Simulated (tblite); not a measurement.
# Geometry relaxation, with input and output: C₂H₉BF₂Si₂ (part 1 of 4)

C₂H₉BF₂Si₂, computed with GFN2-xTB geometry optimisation, gas phase (tblite 0.8.0).

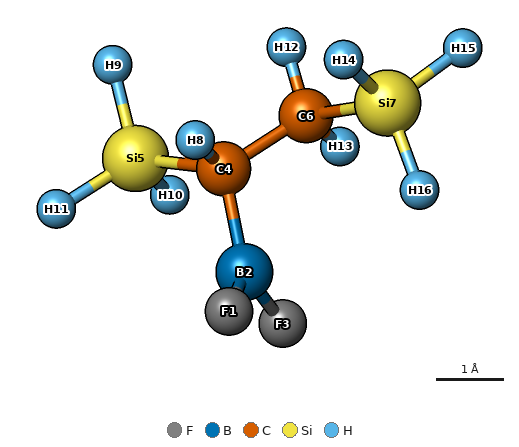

**Figure 1.** The structure as given in the input (ball-and-stick view, seen at a tilt; atoms are numbered from 1 in the order of the input). Bond lengths as drawn: B–C 1.60 Å, B–F 1.43 to 1.45 Å, C–C 1.53 Å, C–H 1.11 to 1.12 Å, C–Si 1.88 Å and H–Si 1.46 to 1.47 Å.

Summary:

```tsv
quantity	value
outcome	converged
total energy	−629.2737 eV
hardware	1 CPU thread, shared host
peak memory	0.18 GiB
```

The input:
```
{"job": {"kind": "relax", "xc": "GFN2-xTB", "basis": "xTB"}, "charge": 0, "multiplicity": 1}
F     -0.611500    -2.201000    -1.709900
B     -0.708600    -0.789800    -1.388500
F     -0.902000     0.173100    -2.426100
C     -0.505100    -0.310300     0.126800
Si    -2.087400     0.516000     0.707600
C      0.683400     0.639400     0.291600
Si     2.344700    -0.222700     0.072600
H     -0.348200    -1.206500     0.782900
H     -1.948000     0.911000     2.110900
H     -2.337900     1.711300    -0.116600
H     -3.216800    -0.418100     0.561600
H      0.686000     1.065100     1.321300
H      0.615200     1.482600    -0.419400
H      2.457100    -1.324600     1.045400
H      3.427300     0.747100     0.304000
H      2.444300    -0.763700    -1.275500
```

The first line tells a small driver script what to run in tblite; the rest is the geometry in Å.

Launched with:
```bash
OMP_NUM_THREADS=1 python <driver script> task.json out
```

The program's output:
```
step      E/eV     max force
  0    -628.60964    3.453
  1    -628.95701    2.351
  2    -629.11289    2.515
  3    -629.17804    0.677
  4    -629.20039    0.423
  5    -629.21498    0.181
  6    -629.21679    0.114
  7    -629.21876    0.114
  8    -629.21988    0.132
  9    -629.22132    0.095
 10    -629.22247    0.104
 11    -629.22375    0.098
 12    -629.22508    0.112
 13    -629.22662    0.109
 14    -629.22826    0.117
 15    -629.22999    0.111
 16    -629.23178    0.102
 17    -629.23375    0.134
 18    -629.23598    0.140
 19    -629.23822    0.107
 20    -629.24033    0.149
 21    -629.24256    0.151
 22    -629.24543    0.142
 23    -629.24914    0.168
 24    -629.25303    0.158
 25    -629.25493    0.223
 26    -629.25569    0.207
 27    -629.25860    0.110
 28    -629.26005    0.079
 29    -629.26271    0.132
 30    -629.26420    0.106
 31    -629.26552    0.077
 32    -629.26634    0.064
 33    -629.26718    0.085
 34    -629.26820    0.072
 35    -629.26931    0.058
 36    -629.26969    0.052
 37    -629.27020    0.041
 38    -629.27077    0.051
 39    -629.27129    0.048
 40    -629.27160    0.039
 41    -629.27180    0.036
 42    -629.27203    0.043
 43    -629.27239    0.050
 44    -629.27273    0.055
 45    -629.27296    0.059
 46    -629.27312    0.051
 47    -629.27328    0.034
 48    -629.27344    0.021
 49    -629.27354    0.018
 50    -629.27359    0.017
 51    -629.27362    0.015
 52    -629.27366    0.016
 53    -629.27370    0.013
 54    -629.27372    0.010
 55    -629.27373    0.009
```

Trajectory as extended XYZ (Å, eV, eV/Å), 50 of the 56 frames kept, from step=0 to step=55:
```
16
Properties=species:S:1:pos:R:3:forces:R:3 step=0 energy=-628.60964
F    -0.6115   -2.2010   -1.7099   -0.4610   3.4120   0.2590
B    -0.7086   -0.7898   -1.3885    0.4190  -0.6020  -1.1310
F    -0.9020    0.1731   -2.4261    0.3970  -2.5430   2.0340
C    -0.5051   -0.3103    0.1268    0.3130  -1.2760  -0.8260
Si   -2.0874    0.5160    0.7076   -1.0240   0.5020   0.0290
C     0.6834    0.6394    0.2916    0.1150   0.6500   0.4220
Si    2.3447   -0.2227    0.0726    0.5080  -0.2700   0.0330
H    -0.3482   -1.2065    0.7829   -0.0050   0.5570  -0.5540
H    -1.9480    0.9110    2.1109    0.0980  -0.0400  -0.0020
H    -2.3379    1.7113   -0.1166    0.0400  -0.1250   0.1250
H    -3.2168   -0.4181    0.5616    0.1060   0.0770   0.0470
H     0.6860    1.0651    1.3213   -0.2200  -0.0570  -0.5910
H     0.6152    1.4826   -0.4194   -0.1310  -0.3080   0.3690
H     2.4571   -1.3246    1.0454   -0.0310   0.1360  -0.0730
H     3.4273    0.7471    0.3040   -0.1220  -0.0670  -0.0050
H     2.4443   -0.7637   -1.2755    0.0010  -0.0470  -0.1350
16
Properties=species:S:1:pos:R:3:forces:R:3 step=1 energy=-628.95701
F    -0.6180   -2.1523   -1.7062   -0.3850   2.3180  -0.0830
B    -0.7027   -0.7984   -1.4047    0.4670  -0.2930  -0.0230
F    -0.8963    0.1367   -2.3970    0.2550  -1.8260   1.1650
C    -0.5006   -0.3285    0.1150    0.0050  -0.2100  -0.6210
Si   -2.1020    0.5232    0.7080   -0.3140   0.1130  -0.0870
C     0.6850    0.6487    0.2977    0.0630  -0.1200   0.0190
Si    2.3519   -0.2266    0.0731    0.2160  -0.0950   0.0050
H    -0.3482   -1.1985    0.7750    0.0690   0.1570  -0.3210
H    -1.9466    0.9105    2.1108    0.0750  -0.0270   0.0080
H    -2.3374    1.7096   -0.1148   -0.0050   0.0180   0.0290
H    -3.2153   -0.4170    0.5623   -0.0340   0.0050   0.0370
H     0.6829    1.0643    1.3128   -0.2390   0.0810  -0.1910
H     0.6133    1.4782   -0.4142   -0.1370  -0.1040   0.2040
H     2.4566   -1.3227    1.0444   -0.0100   0.0580  -0.0170
H     3.4256    0.7461    0.3039   -0.0340  -0.0280   0.0020
H     2.4443   -0.7644   -1.2775    0.0080  -0.0470  -0.1240
16
Properties=species:S:1:pos:R:3:forces:R:3 step=2 energy=-629.11289
F    -0.6327   -2.0612   -1.7079   -0.1450  -1.3730  -0.8470
B    -0.6854   -0.8106   -1.4101    0.4810   1.1200   2.2000
F    -0.8863    0.0656   -2.3499   -0.1480   0.2880  -0.9640
C    -0.4991   -0.3408    0.0909   -0.1000   0.5480   0.2270
Si   -2.1167    0.5290    0.7052    0.3020  -0.1930  -0.1100
C     0.6876    0.6474    0.3000   -0.0150  -0.4560  -0.2530
Si    2.3612   -0.2309    0.0734   -0.0640   0.0330  -0.0730
H    -0.3460   -1.1910    0.7620    0.0670  -0.0900  -0.1690
H    -1.9437    0.9094    2.1111    0.0480  -0.0360  -0.0500
H    -2.3374    1.7097   -0.1133   -0.0560   0.1580  -0.0670
H    -3.2160   -0.4165    0.5637   -0.1590  -0.0650   0.0210
H     0.6740    1.0668    1.3040   -0.2290   0.0860   0.0670
H     0.6082    1.4735   -0.4059   -0.0900   0.0320   0.0390
H     2.4561   -1.3202    1.0435    0.0180  -0.0400   0.0450
H     3.4239    0.7449    0.3040    0.0650   0.0250   0.0080
H     2.4446   -0.7662   -1.2821    0.0240  -0.0360  -0.0740
16
Properties=species:S:1:pos:R:3:forces:R:3 step=3 energy=-629.17804
F    -0.6324   -2.0841   -1.7154   -0.1950   0.3140  -0.3280
B    -0.6829   -0.7987   -1.3897    0.3010   0.0800   0.6010
F    -0.8887    0.0761   -2.3639    0.0380  -0.4100  -0.0710
C    -0.4999   -0.3354    0.0958   -0.0040   0.3240   0.2820
Si   -2.1129    0.5270    0.7046    0.0880  -0.0780  -0.0840
C     0.6872    0.6441    0.2978    0.0080  -0.2080  -0.0800
Si    2.3598   -0.2303    0.0727    0.0180  -0.0190  -0.0660
H    -0.3457   -1.1922    0.7617    0.0540  -0.0260  -0.1750
H    -1.9436    0.9092    2.1106    0.0620  -0.0410  -0.0510
H    -2.3379    1.7110   -0.1140   -0.0370   0.1020  -0.0320
H    -3.2173   -0.4171    0.5637   -0.1060  -0.0360   0.0230
H     0.6729    1.0672    1.3052   -0.2070   0.0440  -0.0430
H     0.6080    1.4741   -0.4063   -0.0830  -0.0120   0.0620
H     2.4563   -1.3208    1.0440    0.0100  -0.0140   0.0280
H     3.4246    0.7453    0.3040    0.0350   0.0130   0.0060
H     2.4448   -0.7663   -1.2823    0.0200  -0.0330  -0.0720
16
Properties=species:S:1:pos:R:3:forces:R:3 step=4 energy=-629.20039
F    -0.6372   -2.0755   -1.7230   -0.1500   0.2590  -0.1850
B    -0.6754   -0.7951   -1.3750    0.1610  -0.0200   0.1340
F    -0.8877    0.0644   -2.3634    0.0610  -0.2990   0.0050
C    -0.4997   -0.3311    0.0989    0.0210   0.2320   0.3530
Si   -2.1127    0.5262    0.7029    0.0170  -0.0290  -0.0530
C     0.6875    0.6405    0.2965    0.0380  -0.0460   0.0160
Si    2.3610   -0.2310    0.0715    0.0220  -0.0230  -0.0590
H    -0.3446   -1.1917    0.7570    0.0500  -0.0510  -0.0910
H    -1.9422    0.9083    2.1096    0.0600  -0.0440  -0.0620
H    -2.3386    1.7129   -0.1145   -0.0310   0.0740  -0.0180
H    -3.2193   -0.4177    0.5643   -0.0780  -0.0210   0.0200
H     0.6683    1.0681    1.3035   -0.1630   0.0220  -0.0560
H     0.6060    1.4733   -0.4043   -0.0660  -0.0210   0.0380
H     2.4565   -1.3209    1.0444    0.0100  -0.0110   0.0210
H     3.4251    0.7454    0.3042    0.0260   0.0090   0.0020
H     2.4452   -0.7671   -1.2840    0.0210  -0.0310  -0.0630
16
Properties=species:S:1:pos:R:3:forces:R:3 step=6 energy=-629.21679
F    -0.6473   -2.0597   -1.7360   -0.0660  -0.0200  -0.0050
B    -0.6633   -0.7915   -1.3590   -0.0040  -0.0210  -0.0830
F    -0.8838    0.0434   -2.3624    0.0650   0.0190  -0.0300
C    -0.4984   -0.3216    0.1129    0.0240  -0.0300   0.0610
Si   -2.1144    0.5257    0.6998   -0.0720   0.0290  -0.0060
C     0.6903    0.6383    0.2977    0.0440   0.0770   0.0710
Si    2.3635   -0.2329    0.0683    0.0170  -0.0080  -0.0190
H    -0.3413   -1.1937    0.7507    0.0470  -0.0680   0.0630
H    -1.9383    0.9056    2.1060    0.0460  -0.0300  -0.0440
H    -2.3404    1.7171   -0.1153   -0.0240   0.0270   0.0010
H    -3.2238   -0.4188    0.5656   -0.0340   0.0050   0.0100
H     0.6580    1.0701    1.2999   -0.0540   0.0560   0.0400
H     0.6016    1.4715   -0.4011   -0.0320  -0.0080  -0.0060
H     2.4571   -1.3211    1.0454    0.0110   0.0000  -0.0030
H     3.4264    0.7457    0.3042    0.0130  -0.0060  -0.0100
H     2.4465   -0.7691   -1.2883    0.0180  -0.0220  -0.0400
16
Properties=species:S:1:pos:R:3:forces:R:3 step=7 energy=-629.21876
F    -0.6511   -2.0589   -1.7381   -0.0570  -0.0560   0.0050
B    -0.6619   -0.7920   -1.3599   -0.0030   0.0300   0.0340
F    -0.8809    0.0418   -2.3639    0.0660   0.0450  -0.0280
C    -0.4974   -0.3208    0.1178    0.0270  -0.0850  -0.0710
Si   -2.1171    0.5266    0.6992   -0.0270   0.0010  -0.0240
C     0.6925    0.6408    0.3006   -0.0220   0.0010   0.0270
Si    2.3644   -0.2333    0.0671    0.0080   0.0040  -0.0070
H    -0.3390   -1.1969    0.7524    0.0340  -0.0130   0.0480
H    -1.9361    0.9041    2.1038    0.0370  -0.0170  -0.0130
H    -2.3416    1.7188   -0.1154   -0.0250   0.0220   0.0000
H    -3.2258   -0.4188    0.5662   -0.0340   0.0070   0.0070
H     0.6545    1.0725    1.3010   -0.0220   0.0770   0.0720
H     0.5998    1.4709   -0.4010   -0.0200   0.0030  -0.0030
H     2.4576   -1.3212    1.0454    0.0110   0.0040  -0.0120
H     3.4271    0.7455    0.3038    0.0140  -0.0110  -0.0140
H     2.4474   -0.7702   -1.2905    0.0120  -0.0130  -0.0200
16
Properties=species:S:1:pos:R:3:forces:R:3 step=8 energy=-629.21988
F    -0.6545   -2.0591   -1.7391   -0.0550  -0.0460   0.0140
B    -0.6611   -0.7920   -1.3603    0.0000   0.0320   0.0630
F    -0.8779    0.0417   -2.3652    0.0690   0.0440  -0.0100
C    -0.4964   -0.3217    0.1197    0.0200  -0.0820  -0.1010
Si   -2.1192    0.5271    0.6983    0.0150  -0.0250  -0.0360
C     0.6935    0.6424    0.3028   -0.0560  -0.0330   0.0090
Si    2.3650   -0.2336    0.0662   -0.0050   0.0130  -0.0010
H    -0.3370   -1.1990    0.7543    0.0230   0.0200   0.0270
H    -1.9340    0.9029    2.1022    0.0320  -0.0100   0.0000
H    -2.3428    1.7202   -0.1155   -0.0240   0.0160   0.0010
H    -3.2276   -0.4186    0.5666   -0.0340   0.0090   0.0050
H     0.6520    1.0753    1.3029   -0.0060   0.0690   0.0590
H     0.5983    1.4707   -0.4010   -0.0130   0.0010   0.0070
H     2.4581   -1.3212    1.0452    0.0110   0.0060  -0.0170
H     3.4278    0.7452    0.3034    0.0160  -0.0120  -0.0160
H     2.4481   -0.7711   -1.2921    0.0070  -0.0040  -0.0020
16
Properties=species:S:1:pos:R:3:forces:R:3 step=9 energy=-629.22132
F    -0.6603   -2.0599   -1.7400   -0.0560  -0.0160   0.0260
B    -0.6602   -0.7920   -1.3604    0.0050   0.0090   0.0570
F    -0.8722    0.0422   -2.3670    0.0740   0.0320   0.0230
C    -0.4945   -0.3244    0.1209    0.0030  -0.0410  -0.0840
Si   -2.1215    0.5272    0.6964    0.0660  -0.0530  -0.0430
C     0.6936    0.6442    0.3063   -0.0750  -0.0530  -0.0070
Si    2.3657   -0.2336    0.0650   -0.0280   0.0270   0.0070
H    -0.3338   -1.2015    0.7574    0.0050   0.0520  -0.0040
H    -1.9305    0.9009    2.0999    0.0240  -0.0060   0.0030
H    -2.3449    1.7225   -0.1155   -0.0200   0.0000   0.0040
H    -3.2308   -0.4182    0.5674   -0.0280   0.0150   0.0010
H     0.6484    1.0804    1.3064    0.0080   0.0370   0.0110
H     0.5960    1.4702   -0.4008   -0.0050  -0.0090   0.0250
H     2.4590   -1.3211    1.0446    0.0100   0.0080  -0.0220
H     3.4292    0.7445    0.3024    0.0160  -0.0130  -0.0190
H     2.4493   -0.7725   -1.2943    0.0000   0.0090   0.0230
16
Properties=species:S:1:pos:R:3:forces:R:3 step=10 energy=-629.22247
F    -0.6662   -2.0607   -1.7402   -0.0590   0.0060   0.0310
B    -0.6594   -0.7921   -1.3601    0.0090  -0.0170   0.0230
F    -0.8661    0.0432   -2.3678    0.0770   0.0200   0.0460
C    -0.4929   -0.3273    0.1206   -0.0110   0.0070  -0.0340
Si   -2.1223    0.5264    0.6940    0.0790  -0.0580  -0.0340
C     0.6924    0.6449    0.3092   -0.0590  -0.0440  -0.0150
Si    2.3657   -0.2331    0.0641   -0.0420   0.0340   0.0130
H    -0.3311   -1.2026    0.7599   -0.0080   0.0570  -0.0240
H    -1.9272    0.8992    2.0981    0.0190  -0.0080  -0.0090
H    -2.3469    1.7243   -0.1154   -0.0120  -0.0200   0.0100
H    -3.2339   -0.4176    0.5680   -0.0170   0.0210  -0.0020
H     0.6456    1.0851    1.3092    0.0110  -0.0020  -0.0350
H     0.5941    1.4696   -0.4001   -0.0020  -0.0150   0.0340
H     2.4600   -1.3208    1.0436    0.0090   0.0090  -0.0240
H     3.4305    0.7438    0.3012    0.0130  -0.0110  -0.0210
H     2.4502   -0.7733   -1.2957   -0.0080   0.0200   0.0400
16
Properties=species:S:1:pos:R:3:forces:R:3 step=11 energy=-629.22375
F    -0.6739   -2.0614   -1.7396   -0.0620   0.0180   0.0290
B    -0.6584   -0.7926   -1.3595    0.0130  -0.0390  -0.0180
F    -0.8577    0.0447   -2.3676    0.0780   0.0090   0.0580
C    -0.4914   -0.3305    0.1195   -0.0200   0.0530   0.0300
Si   -2.1217    0.5244    0.6908    0.0580  -0.0430  -0.0110
C     0.6900    0.6451    0.3121   -0.0170  -0.0150  -0.0200
Si    2.3649   -0.2318    0.0634   -0.0440   0.0360   0.0190
H    -0.3283   -1.2027    0.7622   -0.0200   0.0400  -0.0350
H    -1.9231    0.8971    2.0957    0.0150  -0.0140  -0.0280
H    -2.3495    1.7257   -0.1151   -0.0010  -0.0450   0.0180
H    -3.2377   -0.4164    0.5686    0.0010   0.0280  -0.0060
H     0.6427    1.0902    1.3116    0.0070  -0.0450  -0.0730
H     0.5918    1.4686   -0.3986   -0.0030  -0.0130   0.0300
H     2.4613   -1.3203    1.0421    0.0060   0.0100  -0.0230
H     3.4323    0.7426    0.2994    0.0060  -0.0080  -0.0210
H     2.4511   -0.7739   -1.2963   -0.0170   0.0290   0.0510
16
Properties=species:S:1:pos:R:3:forces:R:3 step=12 energy=-629.22508
F    -0.6830   -2.0622   -1.7386   -0.0630   0.0160   0.0210
B    -0.6571   -0.7935   -1.3588    0.0150  -0.0460  -0.0420
F    -0.8475    0.0466   -2.3664    0.0760   0.0020   0.0520
C    -0.4902   -0.3329    0.1186   -0.0210   0.0740   0.0720
Si   -2.1201    0.5216    0.6873    0.0100  -0.0140   0.0190
C     0.6872    0.6448    0.3145    0.0300   0.0180  -0.0260
Si    2.3632   -0.2298    0.0632   -0.0280   0.0280   0.0230
H    -0.3259   -1.2020    0.7638   -0.0290   0.0090  -0.0310
H    -1.9186    0.8946    2.0928    0.0120  -0.0190  -0.0410
H    -2.3520    1.7263   -0.1144    0.0100  -0.0650   0.0210
H    -3.2414   -0.4145    0.5691    0.0190   0.0310  -0.0100
H     0.6400    1.0946    1.3127    0.0010  -0.0760  -0.0820
H     0.5895    1.4674   -0.3965   -0.0060   0.0010   0.0110
H     2.4627   -1.3195    1.0400    0.0020   0.0080  -0.0180
H     3.4342    0.7413    0.2972   -0.0020  -0.0030  -0.0190
H     2.4516   -0.7738   -1.2960   -0.0260   0.0350   0.0520
16
Properties=species:S:1:pos:R:3:forces:R:3 step=13 energy=-629.22662
F    -0.6948   -2.0630   -1.7370   -0.0630   0.0040   0.0110
B    -0.6552   -0.7950   -1.3579    0.0130  -0.0340  -0.0410
F    -0.8343    0.0489   -2.3641    0.0740   0.0000   0.0300
C    -0.4893   -0.3345    0.1184   -0.0120   0.0620   0.0780
Si   -2.1181    0.5180    0.6837   -0.0490   0.0220   0.0480
C     0.6845    0.6445    0.3165    0.0670   0.0460  -0.0340
Si    2.3608   -0.2269    0.0634    0.0050   0.0120   0.0230
H    -0.3237   -1.2008    0.7651   -0.0350  -0.0270  -0.0150
H    -1.9133    0.8915    2.0887    0.0100  -0.0200  -0.0380
H    -2.3548    1.7255   -0.1131    0.0200  -0.0740   0.0160
H    -3.2453   -0.4118    0.5695    0.0320   0.0250  -0.0140
H     0.6369    1.0981    1.3125   -0.0040  -0.0910  -0.0590
H     0.5867    1.4662   -0.3941   -0.0080   0.0270  -0.0240
H     2.4643   -1.3185    1.0372   -0.0030   0.0050  -0.0070
H     3.4363    0.7398    0.2942   -0.0100   0.0070  -0.0150
H     2.4516   -0.7730   -1.2945   -0.0350   0.0360   0.0410
16
Properties=species:S:1:pos:R:3:forces:R:3 step=15 energy=-629.22999
F    -0.7251   -2.0648   -1.7335   -0.0570  -0.0090  -0.0020
B    -0.6499   -0.7991   -1.3556   -0.0060   0.0170   0.0190
F    -0.8003    0.0535   -2.3581    0.0700  -0.0050  -0.0310
C    -0.4875   -0.3354    0.1206    0.0140  -0.0260  -0.0050
Si   -2.1168    0.5115    0.6787   -0.0820   0.0440   0.0610
C     0.6818    0.6459    0.3182    0.0440   0.0450  -0.0490
Si    2.3566   -0.2202    0.0652    0.0690  -0.0210   0.0110
H    -0.3212   -1.2001    0.7671   -0.0370  -0.0580   0.0230
H    -1.9007    0.8836    2.0785    0.0050   0.0000   0.0400
H    -2.3596    1.7198   -0.1099    0.0250  -0.0300  -0.0250
H    -3.2524   -0.4048    0.5694    0.0160  -0.0210  -0.0210
H     0.6299    1.1009    1.3100    0.0070  -0.0610   0.0390
H     0.5801    1.4659   -0.3908   -0.0030   0.0710  -0.0820
H     2.4677   -1.3160    1.0310   -0.0120  -0.0100   0.0280
H     3.4404    0.7372    0.2869   -0.0070   0.0390   0.0020
H     2.4493   -0.7690   -1.2891   -0.0450   0.0230  -0.0100
16
Properties=species:S:1:pos:R:3:forces:R:3 step=16 energy=-629.23178
F    -0.7431   -2.0655   -1.7318   -0.0520   0.0030   0.0000
B    -0.6470   -0.8011   -1.3540   -0.0210   0.0340   0.0400
F    -0.7800    0.0554   -2.3554    0.0690  -0.0130  -0.0500
C    -0.4863   -0.3359    0.1224    0.0170  -0.0580  -0.0480
Si   -2.1183    0.5092    0.6777   -0.0350   0.0220   0.0420
C     0.6819    0.6480    0.3177   -0.0020   0.0190  -0.0430
Si    2.3562   -0.2171    0.0665    0.0690  -0.0240   0.0000
H    -0.3210   -1.2013    0.7686   -0.0310  -0.0400   0.0300
H    -1.8938    0.8792    2.0739   -0.0010   0.0150   0.0930
H    -2.3615    1.7158   -0.1088    0.0200   0.0100  -0.0510
H    -3.2556   -0.4015    0.5687   -0.0070  -0.0510  -0.0210
H     0.6262    1.1004    1.3092    0.0220  -0.0320   0.0680
H     0.5764    1.4677   -0.3911    0.0060   0.0650  -0.0790
H     2.4691   -1.3150    1.0284   -0.0140  -0.0170   0.0460
H     3.4425    0.7369    0.2829    0.0050   0.0570   0.0120
H     2.4467   -0.7662   -1.2863   -0.0450   0.0120  -0.0390
16
Properties=species:S:1:pos:R:3:forces:R:3 step=17 energy=-629.23375
F    -0.7637   -2.0658   -1.7299   -0.0460   0.0250   0.0050
B    -0.6443   -0.8029   -1.3520   -0.0360   0.0350   0.0330
F    -0.7565    0.0570   -2.3534    0.0670  -0.0270  -0.0570
C    -0.4848   -0.3372    0.1240    0.0110  -0.0630  -0.0660
Si   -2.1205    0.5071    0.6776    0.0320  -0.0100   0.0170
C     0.6820    0.6508    0.3163   -0.0470  -0.0140  -0.0230
Si    2.3571   -0.2142    0.0680    0.0440  -0.0160  -0.0120
H    -0.3214   -1.2035    0.7706   -0.0210  -0.0070   0.0260
H    -1.8864    0.8748    2.0708   -0.0110   0.0270   0.1310
H    -2.3630    1.7116   -0.1087    0.0150   0.0450  -0.0700
H    -3.2593   -0.3991    0.5675   -0.0250  -0.0740  -0.0170
H     0.6227    1.0988    1.3094    0.0370  -0.0050   0.0640
H     0.5725    1.4708   -0.3931    0.0150   0.0320  -0.0470
H     2.4704   -1.3142    1.0267   -0.0140  -0.0170   0.0570
H     3.4448    0.7378    0.2789    0.0160   0.0690   0.0220
H     2.4430   -0.7628   -1.2841   -0.0390   0.0000  -0.0630
```

The GFN2-xTB geometry optimisation behind this (16 atoms in its input) needed 0.33 s of wall time on one thread of Arm Neoverse V2. The machine was shared with other jobs.
